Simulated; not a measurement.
# Ga2H: a trial structure relaxed, part 2 of 3

Aim: relax a trial structure of Ga2H and see where it ends.

DFT PBE, scalar-relativistic, plane waves, PAW.

**3. Coarse relaxation**

File input.yaml:

```yaml
crystal:
  lattice:
    - [3.13376059, 1.80927752, 3.0952806]
    - [-3.13376059, 1.80927752, 3.0952806]
    - [0.0, -3.61855504, 3.0952806]
  atoms:
    - { symbol: Ga, position: [0.0, 0.0, 0.0] }
    - { symbol: Ga, position: [0.5, 0.5, 0.0] }
    - { symbol: Ga, position: [0.0, 0.5, 0.5] }
    - { symbol: Ga, position: [0.5, 0.0, 0.5] }
    - { symbol: H, position: [0.84395585, 0.84395585, 0.84395585] }
    - { symbol: H, position: [0.15604415, 0.15604415, 0.15604415] }
basis:
  ecutwfc: 420
kpoints:
  mp_grid: { grid: [6, 6, 6] }
hamiltonian:
  xc: pbe
scf:
  occupations: { method: gaussian, width: 0.1 }
  lower_state_search: "off"
output:
  forces: true
  stress: true
  eigenvalues: true
relax:
  adjacent_minimum: "off"
  f_tol: 0.04
  max_steps: 70
  cell: { stress_tol: 0.4 }
```

Run with:

```console
$ dft run input.yaml --threads 1 --pin off --max-ram 2560MiB --backend cpu --events-out ev --progress --plain --runs-dir out
```

The log of the run:

```text
Warning: RAYON_NUM_THREADS=1 ignored (pool sized by the plan → 1); use --threads N
Engine: dft, x86_64-unknown-linux-gnu
Pseudopotentials: kind: paw
Pseudopotential: Ga, paw, valence charge 13, recommended cutoff 420 eV (normal), Ga.paw
Pseudopotential: H, paw, valence charge 1, recommended cutoff 420 eV (normal), H.paw
Functional definition: PBE
  parameter kappa = 0.804
  parameter beta = 0.06672455060314922
  exchange = pbe_x(kappa = kappa, mu = beta*pi^2/3)
  correlation = pbe_c(beta = beta)
Crystal: 6 atoms, lattice volume = 105.299 Å³
Basis set: ecut = 420 eV, 2027 PW (Γ), exchange–correlation on 64×64×64 points (8 copies of the dense FFT grid, shifted against one another)
Bands: 33, of which v1, the nominal top of the filled ones, is band 27 counted from 1 (26 counted from 0)
Symmetry: 12 space group operations
Space group: R-3m (ITA 166), of the structure as read, at distance tolerance 4.7e-5 Å
k-points: 32 of 216
Non-local potential: Ga, projectors of the file, l = 0: 2, l = 1: 2, l = 2: 3, l = 3: 1
Non-local potential: H, projectors of the file, l = 0: 2, l = 1: 1
PAW form: soft (Blöchl's): semilocal exchange-correlation on the pseudo side does not see the compensation charge
PAW one-centre angular grid: Ga, 590 points (default); XC on 64 Gauss nodes
PAW one-centre angular grid: H, 110 points (default); XC on 64 Gauss nodes
Initial density: superposition of atomic densities (neutral atoms: chi_scale 0, normalization atom), corrected by the library's trained network
Initial wavefunctions: pseudopotential atomic-orbital guess
Functional: x = pbe(κ = 0.804, μ = 0.2195149727645171), c = pbe(β = 0.06672455060314922)
SCF iter   1: F=—  HF=-15161.176604 eV  |F-HF|=—  |Δ(HF+E_count)|=         —  Δρ=2.42e-3  dr2=7.57e-3  ethr=1.77e-3  ⟨swp⟩=6.1  Hψ=3987  notcnv=0  defer=1
preconditioner: auto → Kerker (q_TF=auto, 2.441 Å⁻¹)  [metal: Δε(μ)=0.022 eV  Ē_g=14.789 eV  σ=0.100 eV  W_gap=0.12  n_scr=26 (ndim 8)  ℏωp=26.6 eV  f_vac=0.000  D(μ)=2.68/eV (n_scr^D=20)]
SCF iter   2: F=—  HF=-15161.176060 eV  |F-HF|=—  |Δ(HF+E_count)|=   5.44e-4  Δρ=1.58e-3  dr2=2.44e-3  ethr=1.40e-5  ⟨swp⟩=2.0  Hψ=2078  notcnv=0  defer=1
SCF iter   3: F=—  HF=-15161.176072 eV  |F-HF|=—  |Δ(HF+E_count)|=   1.20e-5  Δρ=5.37e-4  dr2=5.33e-4  ethr=4.51e-6  ⟨swp⟩=2.0  Hψ=1868  notcnv=0  defer=1
SCF iter   4: F=—  HF=-15161.175874 eV  |F-HF|=—  |Δ(HF+E_count)|=   1.98e-4  Δρ=1.60e-4  dr2=3.01e-5  ethr=9.87e-7  ⟨swp⟩=2.0  Hψ=1890  notcnv=0  defer=1
SCF iter   5: F=—  HF=-15161.175848 eV  |F-HF|=—  |Δ(HF+E_count)|=   2.55e-5  Δρ=4.44e-5  dr2=1.91e-6  ethr=5.57e-8  ⟨swp⟩=2.0  Hψ=1892  notcnv=0  defer=1
SCF iter   6: F=—  HF=-15161.175849 eV  |F-HF|=—  |Δ(HF+E_count)|=   3.20e-7  Δρ=2.61e-5  dr2=7.52e-7  ethr=3.53e-9  ⟨swp⟩=2.1  Hψ=1721  notcnv=0  defer=1
SCF iter   7: F=—  HF=-15161.175849 eV  |F-HF|=—  |Δ(HF+E_count)|=   7.28e-8  Δρ=1.20e-5  dr2=1.73e-7  ethr=1.39e-9  ⟨swp⟩=2.0  Hψ=1730  notcnv=0  defer=1
SCF iter   8: F=-15161.175849 eV  HF=-15161.175849 eV  |F-HF|=6.03e-9  |Δ(HF+E_count)|=   4.86e-8  Δρ=3.43e-6  dr2=1.65e-8  ethr=1.85e-10  ⟨swp⟩=7.5  Hψ=4531  notcnv=0
SCF 1 converged in 8 iterations: F = -15161.175849 eV  dr2 = 1.65e-8
relax step   1: F+E_penalty+E_count = -15161.17584882 eV  Δ(F+E_penalty+E_count) = +0.000e0 eV  max|allowed force component| = 2.388e0 eV/Å  Δτ_max = 0.0000 Å  P = -0.554 GPa  Ω = 105.299 Å³  (8 SCF iters, dr2 threshold 1.00e-7 eV, accepted)
Crystal: 6 atoms, lattice volume = 94.497 Å³
Basis set: ecut = 420 eV, 1865 PW (Γ), exchange–correlation on 64×64×64 points (8 copies of the dense FFT grid, shifted against one another)
Initial density: handed on by an earlier stage of this run
Initial wavefunctions: those handed on with the density
iter 1 solved again at ethr=8.63e-5 eV; its pass at ethr=3.10e-3 eV (dr2=4.66e-2 eV) is discarded
SCF iter   1: F=—  HF=-15161.713289 eV  |F-HF|=—  |Δ(HF+E_count)|=         —  Δρ=7.96e-3  dr2=4.71e-2  ethr=8.63e-5  ⟨swp⟩=1.3  Hψ=6510  notcnv=0
preconditioner: auto → Kerker (q_TF=auto, 2.485 Å⁻¹)  [metal: Δε(μ)=0.043 eV  Ē_g=14.995 eV  σ=0.100 eV  W_gap=0.24  n_scr=20 (ndim 8)  ℏωp=28.1 eV  f_vac=0.000  D(μ)=2.34/eV (n_scr^D=20)]
SCF iter   2: F=—  HF=-15161.705820 eV  |F-HF|=—  |Δ(HF+E_count)|=   7.47e-3  Δρ=4.80e-3  dr2=1.82e-2  ethr=8.63e-5  ⟨swp⟩=1.0  Hψ=1056  notcnv=0
SCF iter   3: F=—  HF=-15161.702783 eV  |F-HF|=—  |Δ(HF+E_count)|=   3.04e-3  Δρ=1.15e-3  dr2=1.17e-3  ethr=3.37e-5  ⟨swp⟩=2.0  Hψ=1737  notcnv=0
SCF iter   4: F=—  HF=-15161.701658 eV  |F-HF|=—  |Δ(HF+E_count)|=   1.13e-3  Δρ=5.42e-4  dr2=1.63e-4  ethr=2.17e-6  ⟨swp⟩=2.0  Hψ=1808  notcnv=0
SCF iter   5: F=—  HF=-15161.701681 eV  |F-HF|=—  |Δ(HF+E_count)|=   2.32e-5  Δρ=9.40e-5  dr2=1.04e-5  ethr=3.02e-7  ⟨swp⟩=2.2  Hψ=1705  notcnv=0
SCF iter   6: F=—  HF=-15161.701680 eV  |F-HF|=—  |Δ(HF+E_count)|=   1.01e-6  Δρ=3.26e-5  dr2=1.28e-6  ethr=1.93e-8  ⟨swp⟩=2.0  Hψ=1928  notcnv=0
SCF iter   7: F=—  HF=-15161.701681 eV  |F-HF|=—  |Δ(HF+E_count)|=   6.61e-7  Δρ=2.71e-5  dr2=5.40e-7  ethr=1.11e-9  ⟨swp⟩=7.1  Hψ=5625  notcnv=0
SCF iter   8: F=-15161.701680 eV  HF=-15161.701680 eV  |F-HF|=1.28e-9  |Δ(HF+E_count)|=   5.74e-7  Δρ=8.40e-6  dr2=4.75e-8  ethr=9.99e-10  ⟨swp⟩=6.0  Hψ=5055  notcnv=0
SCF 2 converged in 8 iterations: F = -15161.701680 eV  dr2 = 4.75e-8
relax step   2: F+E_penalty+E_count = -15161.70168004 eV  Δ(F+E_penalty+E_count) = -5.258e-1 eV  max|allowed force component| = 1.496e0 eV/Å  Δτ_max = 0.0848 Å  P = +0.774 GPa  Ω = 94.497 Å³  energy of the carried Pulay correction = +5.147e-3 eV  (8 SCF iters, dr2 threshold 6.00e-7 eV, accepted)
Crystal: 6 atoms, lattice volume = 88.068 Å³
Basis set: ecut = 420 eV, 1733 PW (Γ), exchange–correlation on 64×64×64 points (8 copies of the dense FFT grid, shifted against one another)
iter 1 solved again at ethr=1.07e-4 eV; its pass at ethr=3.10e-3 eV (dr2=5.77e-2 eV) is discarded
SCF iter   1: F=—  HF=-15162.023199 eV  |F-HF|=—  |Δ(HF+E_count)|=         —  Δρ=9.11e-3  dr2=5.80e-2  ethr=1.07e-4  ⟨swp⟩=2.1  Hψ=7444  notcnv=0
preconditioner: auto → Kerker (q_TF=auto, 2.515 Å⁻¹)  [metal: Δε(μ)=0.043 eV  Ē_g=15.253 eV  σ=0.100 eV  W_gap=0.24  n_scr=20 (ndim 8)  ℏωp=29.1 eV  f_vac=0.000  D(μ)=1.95/eV (n_scr^D=14)]
SCF iter   2: F=—  HF=-15162.015732 eV  |F-HF|=—  |Δ(HF+E_count)|=   7.47e-3  Δρ=5.70e-3  dr2=2.53e-2  ethr=1.07e-4  ⟨swp⟩=1.0  Hψ=1084  notcnv=0
SCF iter   3: F=—  HF=-15162.011320 eV  |F-HF|=—  |Δ(HF+E_count)|=   4.41e-3  Δρ=8.40e-4  dr2=8.17e-4  ethr=4.68e-5  ⟨swp⟩=2.9  Hψ=1929  notcnv=0
SCF iter   4: F=—  HF=-15162.010700 eV  |F-HF|=—  |Δ(HF+E_count)|=   6.20e-4  Δρ=6.82e-4  dr2=3.06e-4  ethr=1.51e-6  ⟨swp⟩=3.2  Hψ=2507  notcnv=0
SCF iter   5: F=—  HF=-15162.010708 eV  |F-HF|=—  |Δ(HF+E_count)|=   8.23e-6  Δρ=2.45e-4  dr2=5.93e-5  ethr=5.67e-7  ⟨swp⟩=2.0  Hψ=1923  notcnv=0
SCF iter   6: F=—  HF=-15162.010684 eV  |F-HF|=—  |Δ(HF+E_count)|=   2.41e-5  Δρ=1.15e-4  dr2=9.22e-6  ethr=1.10e-7  ⟨swp⟩=2.0  Hψ=1924  notcnv=0
SCF iter   7: F=—  HF=-15162.010685 eV  |F-HF|=—  |Δ(HF+E_count)|=   8.98e-7  Δρ=4.97e-5  dr2=2.30e-6  ethr=1.71e-8  ⟨swp⟩=2.0  Hψ=1923  notcnv=0
SCF iter   8: F=-15162.010683 eV  HF=-15162.010683 eV  |F-HF|=3.65e-8  |Δ(HF+E_count)|=   2.20e-6  Δρ=1.03e-5  dr2=8.43e-8  ethr=1.11e-9  ⟨swp⟩=8.8  Hψ=6557  notcnv=0
SCF 3 converged in 8 iterations: F = -15162.010683 eV  dr2 = 8.43e-8
relax step   3: F+E_penalty+E_count = -15162.01068312 eV  Δ(F+E_penalty+E_count) = -3.090e-1 eV  max|allowed force component| = 5.115e-1 eV/Å  Δτ_max = 0.0777 Å  P = +2.318 GPa  Ω = 88.068 Å³  energy of the carried Pulay correction = +8.485e-3 eV  (8 SCF iters, dr2 threshold 6.00e-7 eV, accepted)
Crystal: 6 atoms, lattice volume = 93.352 Å³
Basis set: ecut = 420 eV, 1853 PW (Γ), exchange–correlation on 64×64×64 points (8 copies of the dense FFT grid, shifted against one another)
iter 1 solved again at ethr=7.01e-5 eV; its pass at ethr=3.10e-3 eV (dr2=3.79e-2 eV) is discarded
SCF iter   1: F=—  HF=-15162.073506 eV  |F-HF|=—  |Δ(HF+E_count)|=         —  Δρ=7.25e-3  dr2=3.86e-2  ethr=7.01e-5  ⟨swp⟩=1.8  Hψ=6712  notcnv=0
preconditioner: auto → Kerker (q_TF=auto, 2.490 Å⁻¹)  [metal: Δε(μ)=0.010 eV  Ē_g=15.155 eV  σ=0.100 eV  W_gap=0.05  n_scr=20 (ndim 8)  ℏωp=28.2 eV  f_vac=0.000  D(μ)=3.19/eV (n_scr^D=20)]
SCF iter   2: F=—  HF=-15162.067626 eV  |F-HF|=—  |Δ(HF+E_count)|=   5.88e-3  Δρ=4.47e-3  dr2=1.57e-2  ethr=7.01e-5  ⟨swp⟩=1.0  Hψ=1056  notcnv=0
SCF iter   3: F=—  HF=-15162.064344 eV  |F-HF|=—  |Δ(HF+E_count)|=   3.28e-3  Δρ=6.40e-4  dr2=3.25e-4  ethr=2.91e-5  ⟨swp⟩=3.0  Hψ=1958  notcnv=0
SCF iter   4: F=—  HF=-15162.063931 eV  |F-HF|=—  |Δ(HF+E_count)|=   4.13e-4  Δρ=4.70e-4  dr2=1.70e-4  ethr=6.01e-7  ⟨swp⟩=3.0  Hψ=2427  notcnv=0
SCF iter   5: F=—  HF=-15162.063913 eV  |F-HF|=—  |Δ(HF+E_count)|=   1.87e-5  Δρ=1.56e-4  dr2=2.15e-5  ethr=3.15e-7  ⟨swp⟩=2.0  Hψ=1901  notcnv=0
SCF iter   6: F=—  HF=-15162.063909 eV  |F-HF|=—  |Δ(HF+E_count)|=   3.20e-6  Δρ=5.94e-5  dr2=4.32e-6  ethr=3.98e-8  ⟨swp⟩=2.1  Hψ=1846  notcnv=0
SCF iter   7: F=—  HF=-15162.063910 eV  |F-HF|=—  |Δ(HF+E_count)|=   1.01e-6  Δρ=4.19e-5  dr2=1.74e-6  ethr=8.00e-9  ⟨swp⟩=2.0  Hψ=1953  notcnv=0
SCF iter   8: F=-15162.063909 eV  HF=-15162.063909 eV  |F-HF|=4.06e-8  |Δ(HF+E_count)|=   1.03e-6  Δρ=9.52e-6  dr2=1.06e-7  ethr=1.11e-9  ⟨swp⟩=5.3  Hψ=6205  notcnv=0
SCF 4 converged in 8 iterations: F = -15162.063909 eV  dr2 = 1.06e-7
relax step   4: F+E_penalty+E_count = -15162.06390942 eV  Δ(F+E_penalty+E_count) = -5.323e-2 eV  max|allowed force component| = 3.174e-3 eV/Å  Δτ_max = 0.0880 Å  P = -1.086 GPa  Ω = 93.352 Å³  energy of the carried Pulay correction = +5.726e-3 eV  (8 SCF iters, dr2 threshold 6.00e-7 eV, accepted)
Crystal: 6 atoms, lattice volume = 90.867 Å³
Basis set: ecut = 420 eV, 1781 PW (Γ), exchange–correlation on 64×64×64 points (8 copies of the dense FFT grid, shifted against one another)
iter 1 solved again at ethr=3.03e-6 eV; its pass at ethr=3.10e-3 eV (dr2=1.64e-3 eV) is discarded
SCF iter   1: F=—  HF=-15162.073533 eV  |F-HF|=—  |Δ(HF+E_count)|=         —  Δρ=1.42e-3  dr2=1.71e-3  ethr=3.03e-6  ⟨swp⟩=2.0  Hψ=6532  notcnv=0
preconditioner: auto → Kerker (q_TF=auto, 2.502 Å⁻¹)  [metal: Δε(μ)=0.010 eV  Ē_g=15.182 eV  σ=0.100 eV  W_gap=0.06  n_scr=20 (ndim 8)  ℏωp=28.6 eV  f_vac=0.000  D(μ)=3.02/eV (n_scr^D=20)]
SCF iter   2: F=—  HF=-15162.073160 eV  |F-HF|=—  |Δ(HF+E_count)|=   3.73e-4  Δρ=8.48e-4  dr2=6.53e-4  ethr=3.03e-6  ⟨swp⟩=1.3  Hψ=1100  notcnv=0
SCF iter   3: F=—  HF=-15162.073009 eV  |F-HF|=—  |Δ(HF+E_count)|=   1.52e-4  Δρ=1.51e-4  dr2=1.80e-5  ethr=1.21e-6  ⟨swp⟩=3.0  Hψ=1896  notcnv=0
SCF iter   4: F=—  HF=-15162.072985 eV  |F-HF|=—  |Δ(HF+E_count)|=   2.33e-5  Δρ=1.19e-4  dr2=9.24e-6  ethr=3.34e-8  ⟨swp⟩=2.9  Hψ=2590  notcnv=0
SCF iter   5: F=—  HF=-15162.072987 eV  |F-HF|=—  |Δ(HF+E_count)|=   1.18e-6  Δρ=4.80e-5  dr2=1.93e-6  ethr=1.71e-8  ⟨swp⟩=2.0  Hψ=1927  notcnv=0
SCF iter   6: F=-15162.072985 eV  HF=-15162.072986 eV  |F-HF|=1.42e-7  |Δ(HF+E_count)|=   9.10e-7  Δρ=1.90e-5  dr2=3.28e-7  ethr=1.11e-9  ⟨swp⟩=7.3  Hψ=5820  notcnv=0
SCF 5 converged in 6 iterations: F = -15162.072985 eV  dr2 = 3.28e-7
relax step   5: F+E_penalty+E_count = -15162.07298549 eV  Δ(F+E_penalty+E_count) = -9.076e-3 eV  max|allowed force component| = 2.308e-2 eV/Å  Δτ_max = 0.0159 Å  P = +0.069 GPa  Ω = 90.867 Å³  energy of the carried Pulay correction = +7.004e-3 eV  (6 SCF iters, dr2 threshold 6.00e-7 eV, accepted)
Initial wavefunctions: pseudopotential atomic-orbital guess (no wavefunctions were taken with the density)
iter 1 solved again at ethr=2.98e-8 eV; its pass at ethr=3.10e-3 eV (dr2=1.61e-5 eV) is discarded
SCF iter   1: F=—  HF=-15162.067150 eV  |F-HF|=—  |Δ(HF+E_count)|=         —  Δρ=5.10e-4  dr2=2.03e-5  ethr=2.98e-8  ⟨swp⟩=2.4  Hψ=6283  notcnv=0
preconditioner: auto → Kerker (q_TF=auto, 2.502 Å⁻¹)  [metal: Δε(μ)=0.010 eV  Ē_g=15.200 eV  σ=0.100 eV  W_gap=0.05  n_scr=20 (ndim 8)  ℏωp=28.6 eV  f_vac=0.000  D(μ)=3.02/eV (n_scr^D=20)]
SCF iter   2: F=—  HF=-15162.068231 eV  |F-HF|=—  |Δ(HF+E_count)|=   1.08e-3  Δρ=3.14e-4  dr2=1.89e-5  ethr=2.98e-8  ⟨swp⟩=2.0  Hψ=1920  notcnv=0
SCF iter   3: F=—  HF=-15162.068585 eV  |F-HF|=—  |Δ(HF+E_count)|=   3.54e-4  Δρ=6.87e-5  dr2=6.88e-7  ethr=2.98e-8  ⟨swp⟩=2.0  Hψ=1920  notcnv=0
SCF iter   4: F=—  HF=-15162.068609 eV  |F-HF|=—  |Δ(HF+E_count)|=   2.47e-5  Δρ=1.55e-5  dr2=9.03e-8  ethr=1.27e-9  ⟨swp⟩=2.0  Hψ=1927  notcnv=0
SCF iter   5: F=—  HF=-15162.068610 eV  |F-HF|=—  |Δ(HF+E_count)|=   1.13e-6  Δρ=3.26e-6  dr2=8.02e-9  ethr=1.67e-10  ⟨swp⟩=2.0  Hψ=1924  notcnv=0
SCF iter   6: F=-15162.068610 eV  HF=-15162.068610 eV  |F-HF|=2.74e-9  |Δ(HF+E_count)|=   2.15e-8  Δρ=1.43e-6  dr2=2.26e-9  ethr=7.11e-12  ⟨swp⟩=4.1  Hψ=3807  notcnv=0
SCF 6 converged in 6 iterations: F = -15162.068610 eV  dr2 = 2.26e-9
relax step   6: F+E_penalty+E_count = -15162.06861048 eV  Δ(F+E_penalty+E_count) = +4.375e-3 eV  max|allowed force component| = 2.212e-2 eV/Å  Δτ_max = 0.0000 Å  P = +0.047 GPa  Ω = 90.867 Å³  stress off target by 8.63e-2 GPa  SCF on the basis re-selected at this cell (its energy is not comparable with the rows above)  (6 SCF iters)
basis re-selected at this cell: Δ(F+E_penalty+E_count) = +4.375e-3 eV, ΔP = -0.022 GPa vs the last step (what re-selecting the basis moved, of the pressure what is left beyond the Pulay correction that the steps carried, after the strain that the cell walked since its last selection, with what the two solves' SCF thresholds leave and, on support functions, any second-order correction that the steps lacked; it is no measure of the basis error at this ecutwfc). This SCF's stress stands 8.63e-2 GPa from its target on what of the cell is left free (relax.cell.stress_tol is 4.00e-1 GPa) and its largest allowed force component is 2.21e-2 eV/Å (relax.f_tol is 4.00e-2 eV/Å): within both
SCF converged after 6 iterations
Free energy (F): -15162.068610 eV
Harris-Foulkes:  -15162.068610 eV  (|F-HF|=2.74e-9)
Internal energy: -15162.053502 eV  (E = F + TS)
E sigma→0 (E₀):  -15162.061056 eV
Entropy (-TS):   -0.015109 eV (-2.518 meV/atom)
Fermi energy:    7.830418 eV
--- Per-component energies (eV) ---
  E_band       = -234.378864
  E_kinetic    = 483.840138
  E_local      = -7761.010863  (includes V_loc(G=0)·N_el)
  E_nonlocal   = 1692.492808
  E_hartree    = 3614.939658
  E_xc         = -294.120814
  E_vxc        = -254.000741  (∫ρ·V_xc dr)
  E_paw        = -7944.114872  (= ΣΔE_a)
  E_vpaw       = -1625.578047  (= ΣTr[D̂ρ^β])
  E_aug_tail   = -0.002699  (compensation charges beyond the density's cutoff)
  E_ewald      = -4954.076859
  E_smearing   = -0.015109  (= −TS)
  E_closure    = -0.000000  (closes the sum)
  Σ components = -15162.068610   (vs F -15162.068610, Δ=0.00e0)
--- Forces (eV/Å), atoms counted from 1 ---
  atom   1  Ga     0.00000000     0.00000000    -0.00000000
  atom   2  Ga    -0.00000000     0.00000000    -0.00000000
  atom   3  Ga     0.00000000     0.00000000     0.00000000
  atom   4  Ga     0.00000000     0.00000000     0.00000000
  atom   5  H      0.00000000    -0.00000000     0.02211639
  atom   6  H     -0.00000000     0.00000000    -0.02211639
  max |Σ_I F_I| component: 6.94e-18 eV/Å
--- Stress (GPa, compression-positive) ---
        0.086291      -0.000000      -0.000000
       -0.000000       0.086291       0.000000
       -0.000000       0.000000      -0.031196
  P = ⅓ Tr σ = 0.0471 GPa (0.471 kbar)
--- Band table (eV; the first three rows and the last of 32) ---
  k-point 0: bands = ["-7.2739", "-7.2325", "-7.2325", "-7.2030", "-7.1423", "-7.1027", "-7.1027", "-7.0561", "-7.0561", "-6.9384", "-6.9384", "-6.9287", "-6.8953", "-6.8953", "-6.8873", "-6.8840", "-6.8840", "-6.7746", "-6.7746", "-6.7688", "-3.0548", "2.2632", "4.5840", "5.0971", "5.0971", "5.5102", "5.5102", "7.8157", "8.4642", "10.3651", "10.3651", "11.2088", "13.2927"]
  k-point 1: bands = ["-7.2538", "-7.2159", "-7.2073", "-7.1882", "-7.1300", "-7.0925", "-7.0923", "-7.0612", "-7.0381", "-6.9495", "-6.9427", "-6.9322", "-6.9111", "-6.9026", "-6.9003", "-6.8938", "-6.8863", "-6.7947", "-6.7940", "-6.7885", "-2.8505", "1.6745", "3.7568", "4.7267", "4.9715", "6.2244", "6.7231", "7.9743", "8.6015", "9.6776", "10.4980", "11.4955", "13.4833"]
  k-point 2: bands = ["-7.2119", "-7.1623", "-7.1577", "-7.1395", "-7.1069", "-7.0668", "-7.0630", "-7.0605", "-6.9894", "-6.9835", "-6.9643", "-6.9569", "-6.9453", "-6.9397", "-6.9317", "-6.9176", "-6.8896", "-6.8458", "-6.8258", "-6.8248", "-2.2402", "0.2128", "3.7697", "4.4765", "4.9084", "6.1941", "7.4507", "8.7829", "8.8242", "10.0409", "10.7139", "11.0316", "11.3532"]
  k-point 31: bands = ["-7.2436", "-7.2175", "-7.2175", "-7.1744", "-7.1476", "-7.0711", "-7.0711", "-7.0541", "-7.0541", "-6.9611", "-6.9611", "-6.9551", "-6.9401", "-6.9250", "-6.9250", "-6.8806", "-6.8806", "-6.7753", "-6.7753", "-6.7697", "-0.3382", "0.9552", "1.6314", "4.1148", "4.1148", "4.4866", "4.6827", "4.6827", "11.5741", "11.7064", "13.2666", "13.2666", "16.7224"]
--- Relaxed structure (5 steps of the walk, 5 accepted, 1 SCFs on fresh bases) ---
  F+E_penalty+E_count = -15162.06861048 eV   max|allowed force component| = 2.212e-2 eV/Å   (the final SCF, on the basis selected at the relaxed cell)
  cell:  # Å, volume = 90.8670 Å³
    - [2.8450275032681693, 1.6425773948637667, 3.240726975520582]
    - [-2.8450275032681693, 1.6425773948637667, 3.240726975520582]
    - [-1.7914487989014084e-17, -3.2851547897275335, 3.240726975520582]
  atoms:
    - { symbol: Ga, position: [4.981701572033555e-19, 4.981701572033567e-19, 4.981701572033552e-19] }
    - { symbol: Ga, position: [0.5, 0.5, 0.0] }
    - { symbol: Ga, position: [0.0, 0.5, 0.5] }
    - { symbol: Ga, position: [0.5, 0.0, 0.5] }
    - { symbol: H, position: [0.8152697475547831, 0.8152697475547831, 0.8152697475547831] }
    - { symbol: H, position: [0.18473025244521654, 0.18473025244521654, 0.18473025244521654] }
```

Run time: 13 s. Hardware: 1 thread of AMD EPYC 9R45 (Zen 5), shared host; peak memory 0.46 GiB.

Step by step:

| step | E - E(step 1) (eV/cell) | largest force component (eV/Å) | pressure (GPa) | volume (Å³) |
| --- | --- | --- | --- | --- |
| 1 | 0.0000 | 2.3876 | -0.55 | 105.30 |
| 2 | -0.5258 | 1.4959 | 0.77 | 94.50 |
| 3 | -0.8348 | 0.5115 | 2.32 | 88.07 |
| 4 | -0.8881 | 0.0032 | -1.09 | 93.35 |
| 5 | -0.8971 | 0.0231 | 0.07 | 90.87 |
| 6 | -0.8928 | 0.0221 | 0.05 | 90.87 |

Step 1 is the start. Step 6 repeats the geometry before it on a plane-wave basis chosen anew for that cell, so its energy need not be comparable with the rows above.

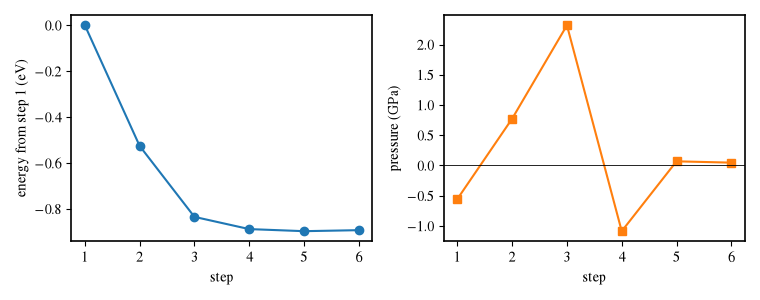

Energy and pressure along the relaxation.

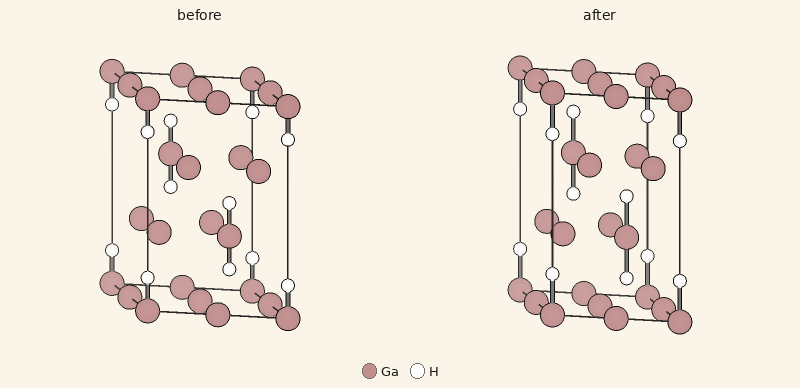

Before and after, at one scale.

Lengths and angles in the start's conventional setting:

|  | before | after | change |
| --- | --- | --- | --- |
| a (Å) | 6.268 | 5.690 | -9.2 % |
| b (Å) | 6.268 | 5.690 | -9.2 % |
| c (Å) | 9.286 | 9.722 | +4.7 % |
| volume (Å³/atom) | 17.55 | 15.14 | -13.7 % |
| shortest distance (Å) | 1.449 | 1.796 | +23.9 % |
| space group (0.01 Å) | R-3m | R-3m | same |

The run keeps the 12 symmetry operations of the start, so it could not have lowered the symmetry.

(Continued in part 3 of 3.)
